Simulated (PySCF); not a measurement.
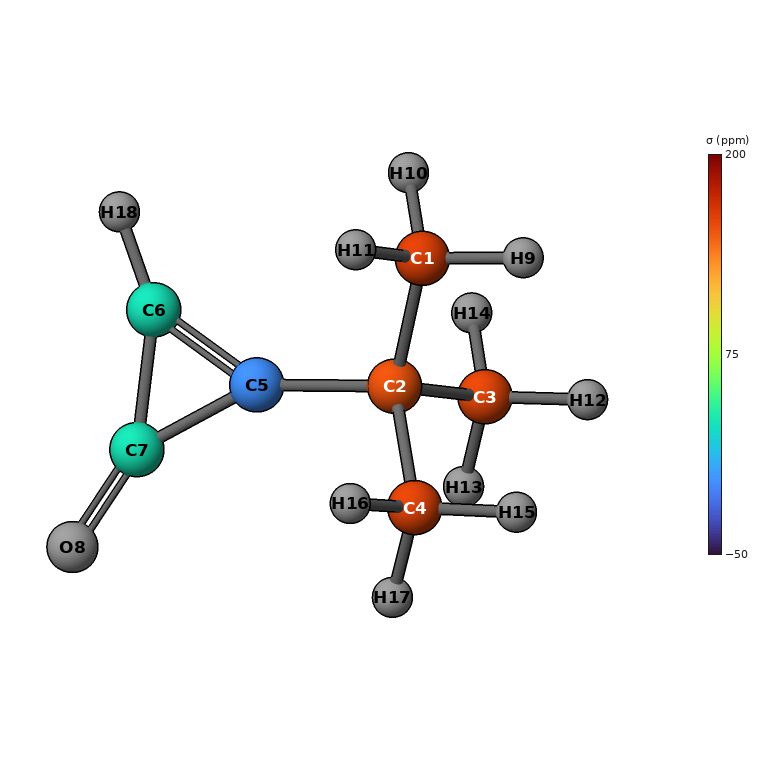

Atoms are coloured by their isotropic NMR shieldings (C only, the others grey). Geometry: an image of a reaction path computed with GFN2-xTB, not a minimum. Method: GIAO PBE0/pcSseg-1 NMR shielding, non-relativistic, gas phase (PySCF 2.14.0).

Q: Which C atom is the most shielded (lowest chemical shift)?

A: C1 (159.1 ppm).

Q: Which C atom is the least shielded (highest chemical shift)?

A: C5 (−3.6 ppm).

Q: How wide is the range of C shifts?

A: 162.7 ppm.

List the isotropic NMR shieldings of the C atoms.

```json
{"atom": "C1", "σ (ppm)": "159.1"}
{"atom": "C2", "σ (ppm)": "151.2"}
{"atom": "C3", "σ (ppm)": "156.8"}
{"atom": "C4", "σ (ppm)": "157.2"}
{"atom": "C5", "σ (ppm)": "−3.6"}
{"atom": "C6", "σ (ppm)": "32.5"}
{"atom": "C7", "σ (ppm)": "33.9"}
```

The PBE0/pcSseg-1 NMR shielding run behind this (18 atoms in its input) needed 66 s on one thread (processor not recorded).
